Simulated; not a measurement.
Run report: AlSiH4ClO, geometry relaxation

System: AlSiH4ClO.
Method: RKS B3LYP-D4/def2-mTZVP.

It belongs to a series of runs on one base structure; here: end point B relaxed. Figures and captions count atoms from 1; the log counts them from 0 in places.

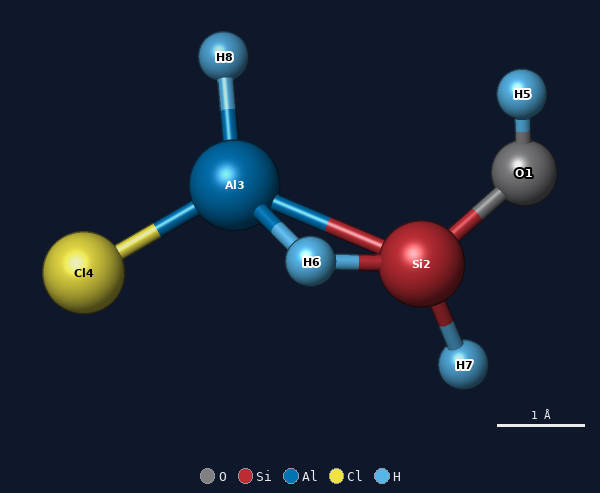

*The starting structure (ball-and-stick view, seen on its broad side; atoms are numbered from 1 in the order of the input). Sticks mark near contacts.*

## Input
```yaml
crystal:
  periodic: [false, false, false]
  atoms:
    - { symbol: O, position_ang: [-1.5871, -0.73764, 0.81204] }
    - { symbol: Si, position_ang: [-0.76476, -0.20069, -0.50071] }
    - { symbol: Al, position_ang: [1.51502, 0.39688, 0.11243] }
    - { symbol: Cl, position_ang: [3.01309, 0.82994, -1.17872] }
    - { symbol: H, position_ang: [-1.6176, -0.24717, 1.62737] }
    - { symbol: H, position_ang: [0.26427, 0.57984, -0.7672] }
    - { symbol: H, position_ang: [-0.95292, -1.369, -1.37873] }
    - { symbol: H, position_ang: [1.94986, 0.4293, 1.62441] }
basis:
  gaussian: { orbitals: def2-mTZVP }
hamiltonian:
  xc: b3lyp
  dispersion: d4
relax:
  f_tol: 0.02
  max_steps: 50
```

Hardware: 2 threads of Arm Neoverse V1, 24 GiB of memory available, shared host.

Command:
```bash
dft run input.yaml --threads 2 --pin off --max-ram 3072MiB --backend cpu --events-out ev --progress --plain --runs-dir out
```

## What the program printed
```
The last accepted step is kept in [file] (removed where the run ends without a failure and the disk answers)
Engine: dft, aarch64-unknown-linux-gnu
Functional definition: B3LYP
  parameter a0 = 0.2
  parameter ax = 0.72
  parameter ac = 0.81
  exchange = (1 - a0 - ax)*slater_x + ax*b88_x + a0*exact_x
  correlation = (1 - ac)*vwn_rpa_c + ac*lyp_c
1004 factors; integrals over basis functions are off by at most 6.1e-4 eV
mean field evaluation 1: about -29104.9762 eV, gradient 5.7e1 eV
mean field evaluation 2: about -29074.6081 eV, gradient 1.3e2 eV
mean field evaluation 4: about -29110.2227 eV, gradient 9.6e0 eV
mean field evaluation 8: about -29110.6073 eV, gradient 2.5e-1 eV
mean field evaluation 16: about -29110.6075 eV, gradient 8.3e-5 eV
mean field -29110.60750673 eV, -1069.7950939940 hartree, gradient 8.3e-5 eV, S^2 0.000000; 0 other end points of the search recorded, 0 dependent functions left out
the calculation of the forces begins
reference -29110.60778559 eV, -1069.7951042417 hartree; 28, 28 occupied and 74, 74 virtual orbitals, 1004 factors
relax step   1: F+E_penalty+E_count = -29110.88802014 eV  Δ(F+E_penalty+E_count) = +0.000e0 eV  max|allowed force component| = 4.007e0 eV/Å  Δτ_max = 0.0000 Å  (28 SCF iters, accepted)
these checks for a lower state are left out or cut short: starts, cluster_reference, orbital_swaps, neighbouring_geometries, increment
1004 factors; integrals over basis functions are off by at most 6.6e-4 eV
mean field -29111.93073900 eV, -1069.8437218829 hartree, gradient 1.5e-5 eV, S^2 0.000000; 0 other end points of the search recorded, 0 dependent functions left out
[... from here on the field's lines of each further geometry are left out, up to the last ...]
relax step   2: F+E_penalty+E_count = -29112.20631984 eV  Δ(F+E_penalty+E_count) = -1.318e0 eV  max|allowed force component| = 2.251e0 eV/Å  Δτ_max = 0.1993 Å  (31 SCF iters, accepted)
relax step   3: F+E_penalty+E_count = -29112.87454983 eV  Δ(F+E_penalty+E_count) = -6.682e-1 eV  max|allowed force component| = 1.521e0 eV/Å  Δτ_max = 0.1936 Å  (31 SCF iters, accepted)
relax step   4: F+E_penalty+E_count = -29113.61478774 eV  Δ(F+E_penalty+E_count) = -7.402e-1 eV  max|allowed force component| = 2.944e0 eV/Å  Δτ_max = 0.1953 Å  (34 SCF iters, accepted)
relax step   5: F+E_penalty+E_count = -29114.30236431 eV  Δ(F+E_penalty+E_count) = -6.876e-1 eV  max|allowed force component| = 1.119e0 eV/Å  Δτ_max = 0.1933 Å  (29 SCF iters, accepted)
relax step   6: F+E_penalty+E_count = -29114.62145947 eV  Δ(F+E_penalty+E_count) = -3.191e-1 eV  max|allowed force component| = 7.997e-1 eV/Å  Δτ_max = 0.1947 Å  (29 SCF iters, accepted)
relax step   7: F+E_penalty+E_count = -29114.79667031 eV  Δ(F+E_penalty+E_count) = -1.752e-1 eV  max|allowed force component| = 5.777e-1 eV/Å  Δτ_max = 0.1944 Å  (29 SCF iters, accepted)
relax step   8: F+E_penalty+E_count = -29114.91930487 eV  Δ(F+E_penalty+E_count) = -1.226e-1 eV  max|allowed force component| = 2.430e-1 eV/Å  Δτ_max = 0.1914 Å  (29 SCF iters, accepted)
relax step   9: F+E_penalty+E_count = -29114.99503623 eV  Δ(F+E_penalty+E_count) = -7.573e-2 eV  max|allowed force component| = 1.498e-1 eV/Å  Δτ_max = 0.1945 Å  (28 SCF iters, accepted)
relax step  10: F+E_penalty+E_count = -29115.00554088 eV  Δ(F+E_penalty+E_count) = -1.050e-2 eV  max|allowed force component| = 2.799e-1 eV/Å  Δτ_max = 0.1367 Å  (29 SCF iters, accepted)
relax step  11: F+E_penalty+E_count = -29115.02186115 eV  Δ(F+E_penalty+E_count) = -1.632e-2 eV  max|allowed force component| = 3.882e-2 eV/Å  Δτ_max = 0.0723 Å  (29 SCF iters, accepted)
relax step  12: F+E_penalty+E_count = -29115.02278817 eV  Δ(F+E_penalty+E_count) = -9.270e-4 eV  max|allowed force component| = 3.406e-2 eV/Å  Δτ_max = 0.0416 Å  (29 SCF iters, accepted)
relax step  13: F+E_penalty+E_count = -29115.02274688 eV  Δ(F+E_penalty+E_count) = +4.129e-5 eV  max|allowed force component| = 9.123e-2 eV/Å  Δτ_max = 0.0298 Å  (29 SCF iters, rejected (line search))
the calculation of the forces begins
reference -29114.75491238 eV, -1069.9475083402 hartree; 28, 28 occupied and 74, 74 virtual orbitals, 1004 factors
relax step  14: F+E_penalty+E_count = -29115.02304810 eV  Δ(F+E_penalty+E_count) = -2.599e-4 eV  max|allowed force component| = 8.767e-3 eV/Å  Δτ_max = 0.0149 Å  (29 SCF iters, accepted)
```

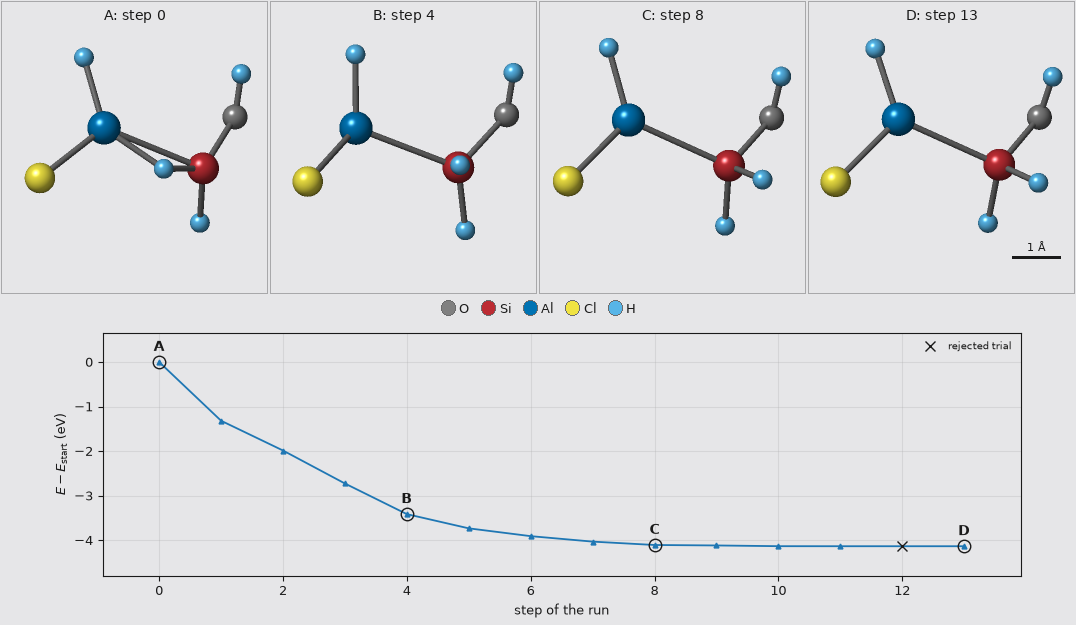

*Frames of the relaxation (ball-and-stick view, seen at a tilt) above the curves, on which the letters mark them (the first geometry is step 0 here and step 1 in the log).*

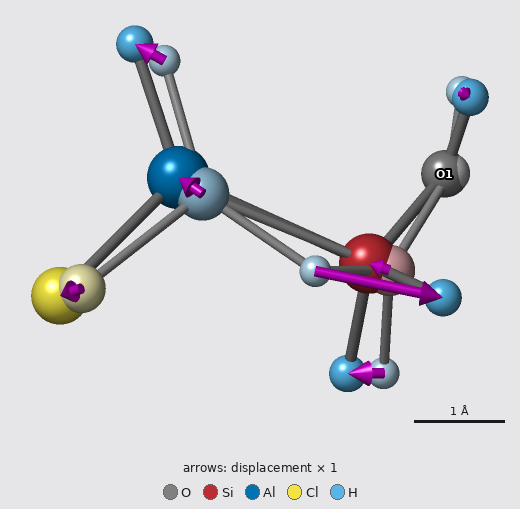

*Start (faint) and end (solid) with the displacements as pink arrows, at true length (ball-and-stick view, seen at a tilt). The two geometries are laid on each other by the best rigid fit.*

After 13 geometry steps the energy has fallen by 4.135 eV. The largest force component goes from 4 to 0.0088 eV/Å. The line search rejected the trial step at point 12 (counted from 0) and went back. H6 moves most after the best rigid fit: 1.47 Å. By element the largest moves are H 1.47 Å, Al 0.35 Å, Cl 0.32 Å, Si 0.24 Å, O 0.06 Å. Among the contacts that change: Al3–H6 1.540 → 3.285 Å, Si2–H6 1.319 → 1.493 Å, Al3–Cl4 2.025 → 2.126 Å, O1–Si2 1.639 → 1.674 Å. Bonds break: Al3–H6 (1.54 → 3.28 Å). Among the angles that change: Al3–Si2–H6 34.4° → 109.8°, O1–Si2–H6 138.3° → 111.2°, Si2–Al3–Cl4 125.8° → 116.3°. (Atoms are counted from 1 in the order of the input.)

```
1004 factors; integrals over basis functions are off by at most 5.9e-4 eV
mean field -29114.75462204 eV, -1069.9474976706 hartree, gradient 2.6e-5 eV, S^2 0.000000; 1 other end points of the search recorded, 0 dependent functions left out
the calculation of the forces begins
reference -29114.75491238 eV, -1069.9475083402 hartree; 28, 28 occupied and 74, 74 virtual orbitals, 1004 factors
Total energy: -29115.02333843 eV, -1069.9573728158 hartree
Atom 0 at    -1.544876    -0.742009     0.807940 Å, force     0.003526    -0.001371     0.000357 eV/Å
Atom 1 at    -0.546989    -0.200567    -0.421623 Å, force     0.005482     0.002312     0.000277 eV/Å
Atom 2 at     1.767122     0.213313     0.316760 Å, force    -0.006598     0.002956     0.002182 eV/Å
Atom 3 at     3.201620     0.534457    -1.219130 Å, force    -0.000893    -0.001827     0.006376 eV/Å
Atom 4 at    -1.683317    -0.161806     1.565332 Å, force    -0.002252     0.000546    -0.001061 eV/Å
Atom 5 at    -1.100165     1.028838    -1.062817 Å, force     0.000713    -0.001390     0.001230 eV/Å
Atom 6 at    -0.580862    -1.281625    -1.436600 Å, force    -0.002725    -0.000616    -0.000594 eV/Å
Atom 7 at     2.307327     0.290858     1.801027 Å, force     0.002747    -0.000610    -0.008767 eV/Å
Dipole moment:    -0.231623     0.157298     0.358387 e Å
```

## Trajectory as extended XYZ (Å, eV, eV/Å), 14 frames, from step=1 to step=14
```
8
Properties=species:S:1:pos:R:3:forces:R:3 step=1 energy=-29110.88802
O    -1.5871   -0.7376    0.8120   -0.1008   0.1291   0.9042
Si   -0.7648   -0.2007   -0.5007   -4.0068  -3.4783  -1.1251
Al    1.5150    0.3969    0.1124    2.2007  -2.3080   2.3750
Cl    3.0131    0.8299   -1.1787    1.1063   0.6297  -1.2657
H    -1.6176   -0.2472    1.6274   -0.1747   0.3341   0.6411
H     0.2643    0.5798   -0.7672    0.7388   3.8729  -1.5056
H    -0.9529   -1.3690   -1.3787    0.6365   0.2894  -0.2622
H     1.9499    0.4293    1.6244   -0.4000   0.5310   0.2383
8
Properties=species:S:1:pos:R:3:forces:R:3 step=2 energy=-29112.20632
O    -1.5937   -0.7432    0.8546    0.0185   0.2515   0.4403
Si   -0.8180   -0.2378   -0.5164   -1.1720  -1.8304  -0.5343
Al    1.5850    0.2104    0.1191    1.4896  -1.4152   0.9626
Cl    3.0550    0.8618   -1.2518    0.0769   0.1495  -0.2060
H    -1.6394   -0.2114    1.6536   -0.0616   0.1606   0.1200
H     0.2068    0.7043   -0.7368   -0.4805   2.2511  -0.5381
H    -0.8825   -1.3822   -1.4322    0.3182   0.1968  -0.1172
H     1.9067    0.4796    1.6607   -0.1892   0.2360  -0.1272
8
Properties=species:S:1:pos:R:3:forces:R:3 step=3 energy=-29112.87455
O    -1.5858   -0.7413    0.8802   -0.2200   0.2950  -0.0918
Si   -0.8134   -0.3037   -0.5270    1.5210  -0.5030   0.6507
Al    1.6489    0.0591    0.1420    0.2279  -0.6627   0.2020
Cl    3.0536    0.8673   -1.2611   -0.0601  -0.0619   0.0063
H    -1.6462   -0.1679    1.6536    0.0405   0.0880  -0.1288
H     0.1025    0.8663   -0.7181   -1.3920   0.7093  -0.2767
H    -0.8365   -1.4053   -1.4705   -0.1259   0.0781  -0.3338
H     1.8968    0.5069    1.6519    0.0086   0.0573  -0.0278
8
Properties=species:S:1:pos:R:3:forces:R:3 step=4 energy=-29113.61479
O    -1.6120   -0.7278    0.8838   -0.2698   0.2606  -0.7881
Si   -0.6971   -0.4030   -0.4828    2.9437   0.1346   1.5487
Al    1.7150   -0.0235    0.1721   -0.3998  -0.2879   0.0246
Cl    3.0522    0.8610   -1.2666   -0.1013  -0.2040   0.0972
H    -1.6556   -0.1361    1.6455    0.1470   0.0792  -0.1968
H    -0.0383    1.0005   -0.7363   -1.8390  -0.2226  -0.3053
H    -0.8519   -1.4084   -1.5214   -0.6315   0.2411  -0.3857
H     1.9075    0.5189    1.6565    0.1506  -0.0009   0.0054
8
Properties=species:S:1:pos:R:3:forces:R:3 step=5 energy=-29114.30236
O    -1.6399   -0.7016    0.8537    0.2937  -0.0078  -0.9198
Si   -0.5382   -0.4892   -0.4143    1.0168   0.9603   0.8335
Al    1.7832   -0.0732    0.2092   -0.3130   0.2828  -0.0553
Cl    3.0496    0.8460   -1.2637   -0.0654  -0.3450   0.1437
H    -1.6560   -0.1221    1.6266    0.2132   0.0434  -0.2111
H    -0.2164    1.0638   -0.7765   -1.0647  -1.1190   0.0410
H    -0.8924   -1.3680   -1.5485   -0.3291   0.2798   0.0428
H     1.9299    0.5257    1.6644    0.2486  -0.0944   0.1253
8
Properties=species:S:1:pos:R:3:forces:R:3 step=6 energy=-29114.62146
O    -1.6152   -0.7174    0.8216    0.4898   0.0270  -0.6343
Si   -0.4571   -0.4628   -0.3932   -0.7997   0.2551  -0.0478
Al    1.7887   -0.0126    0.2563    0.0663   0.1528   0.0825
Cl    3.0581    0.7760   -1.2474    0.1203  -0.1635  -0.0411
H    -1.6401   -0.1385    1.5925    0.1306   0.0465  -0.0471
H    -0.3929    1.0232   -0.8480   -0.4906  -0.5480   0.0915
H    -0.9293   -1.3100   -1.5445    0.2507   0.2825   0.3703
H     2.0077    0.5236    1.7134    0.2326  -0.0524   0.2260
8
Properties=species:S:1:pos:R:3:forces:R:3 step=7 energy=-29114.79667
O    -1.5929   -0.7299    0.8036    0.2505  -0.0197  -0.3303
Si   -0.4751   -0.4143   -0.4187   -0.5777   0.2364   0.1654
Al    1.7787    0.0355    0.2921    0.1442   0.1483   0.1671
Cl    3.0925    0.7063   -1.2325    0.0973  -0.1096  -0.0254
H    -1.6184   -0.1475    1.5715    0.0630   0.0234  -0.0141
H    -0.5811    1.0200   -0.8967   -0.2974  -0.1620  -0.0474
H    -0.8973   -1.2965   -1.5373    0.2244   0.0259   0.1129
H     2.1134    0.5079    1.7688    0.0958  -0.1427  -0.0282
8
Properties=species:S:1:pos:R:3:forces:R:3 step=8 energy=-29114.91930
O    -1.5846   -0.7398    0.7956    0.0990   0.0083  -0.0738
Si   -0.5014   -0.3405   -0.4196   -0.2430   0.0550   0.0101
Al    1.7832    0.0887    0.3060    0.0329   0.1094   0.0448
Cl    3.1418    0.6464   -1.2305    0.0447  -0.0885   0.0302
H    -1.6274   -0.1598    1.5642   -0.0029   0.0031   0.0347
H    -0.7640    1.0337   -0.9516   -0.2074   0.0196  -0.0742
H    -0.8138   -1.3000   -1.5060    0.1815  -0.0040   0.0409
H     2.1859    0.4529    1.7928    0.0951  -0.1029  -0.0127
8
Properties=species:S:1:pos:R:3:forces:R:3 step=9 energy=-29114.99504
O    -1.5718   -0.7444    0.7974    0.0312   0.0496   0.0103
Si   -0.5355   -0.2696   -0.4277   -0.0832   0.0279  -0.1498
Al    1.7673    0.1483    0.3172    0.0966   0.0950   0.0601
Cl    3.1815    0.5881   -1.2116   -0.0148  -0.0584   0.0267
H    -1.6323   -0.1645    1.5656   -0.0379  -0.0298   0.0269
H    -0.9471    1.0499   -1.0150   -0.0770  -0.1253   0.0031
H    -0.7126   -1.3097   -1.4815    0.1120   0.1262   0.1161
H     2.2703    0.3833    1.8065   -0.0269  -0.0851  -0.0934
8
Properties=species:S:1:pos:R:3:forces:R:3 step=10 energy=-29115.00554
O    -1.5933   -0.6528    0.7903   -0.0711  -0.1601   0.0823
Si   -0.5440   -0.2274   -0.4404   -0.0961   0.1618   0.1944
Al    1.7596    0.1907    0.3151   -0.0115  -0.0062  -0.0229
Cl    3.1844    0.6188   -1.2011    0.0149  -0.0128  -0.0079
H    -1.6183   -0.1978    1.6426    0.1487   0.0262  -0.2799
H    -1.0209    1.0089   -1.1226   -0.0108   0.0296  -0.0495
H    -0.6308   -1.3241   -1.4353    0.0060  -0.0266   0.0492
H     2.2831    0.2650    1.8023    0.0201  -0.0119   0.0344
8
Properties=species:S:1:pos:R:3:forces:R:3 step=11 energy=-29115.02186
O    -1.5707   -0.7148    0.7964    0.0030  -0.0388   0.0103
Si   -0.5537   -0.2001   -0.4272    0.0228  -0.0230  -0.0275
Al    1.7590    0.2138    0.3179   -0.0026  -0.0091   0.0110
Cl    3.1973    0.5542   -1.2095   -0.0053  -0.0017  -0.0006
H    -1.6381   -0.1785    1.5941    0.0001   0.0247  -0.0037
H    -1.0851    1.0237   -1.0929   -0.0132   0.0209  -0.0088
H    -0.5887   -1.2948   -1.4306   -0.0001   0.0264   0.0249
H     2.2999    0.2779    1.8028   -0.0047   0.0007  -0.0057
8
Properties=species:S:1:pos:R:3:forces:R:3 step=12 energy=-29115.02279
O    -1.5508   -0.7353    0.8046   -0.0021   0.0017   0.0156
Si   -0.5489   -0.2004   -0.4243    0.0140   0.0170   0.0068
Al    1.7661    0.2084    0.3195   -0.0341   0.0191  -0.0014
Cl    3.1960    0.5418   -1.2163    0.0152  -0.0035  -0.0069
H    -1.6700   -0.1635    1.5719   -0.0022  -0.0056  -0.0148
H    -1.0984    1.0284   -1.0725    0.0133  -0.0182   0.0104
H    -0.5816   -1.2855   -1.4347   -0.0063  -0.0025  -0.0067
H     2.3075    0.2876    1.8028    0.0020  -0.0081  -0.0029
8
Properties=species:S:1:pos:R:3:forces:R:3 step=13 energy=-29115.02275 accepted=F
O    -1.5429   -0.7488    0.8100   -0.0001   0.0912   0.0846
Si   -0.5453   -0.2036   -0.4190   -0.0260   0.0326  -0.0120
Al    1.7671    0.2187    0.3162    0.0121  -0.0270   0.0119
Cl    3.2034    0.5342   -1.2183   -0.0003   0.0058  -0.0071
H    -1.6951   -0.1556    1.5577    0.0086  -0.0795  -0.0801
H    -1.0995    1.0288   -1.0571    0.0027  -0.0214   0.0116
H    -0.5826   -1.2813   -1.4362    0.0089  -0.0103  -0.0088
H     2.3148    0.2889    1.7975   -0.0058   0.0085  -0.0001
8
Properties=species:S:1:pos:R:3:forces:R:3 step=14 energy=-29115.02305
O    -1.5449   -0.7420    0.8079    0.0035  -0.0014   0.0004
Si   -0.5470   -0.2006   -0.4216    0.0055   0.0023   0.0003
Al    1.7671    0.2133    0.3168   -0.0066   0.0030   0.0022
Cl    3.2016    0.5345   -1.2191   -0.0009  -0.0018   0.0064
H    -1.6833   -0.1618    1.5653   -0.0023   0.0005  -0.0011
H    -1.1002    1.0288   -1.0628    0.0007  -0.0014   0.0012
H    -0.5809   -1.2816   -1.4366   -0.0027  -0.0006  -0.0006
H     2.3073    0.2909    1.8010    0.0027  -0.0006  -0.0088
```

## Summary

```tsv
quantity	value
outcome	converged
total energy	−29115.0233 eV
mean-field energy	−29114.7549 eV
largest force (length of the vector) at the end	0.009 eV/Å
wall time	41 s (CPU time 78 s)
peak memory	0.21 GiB
```
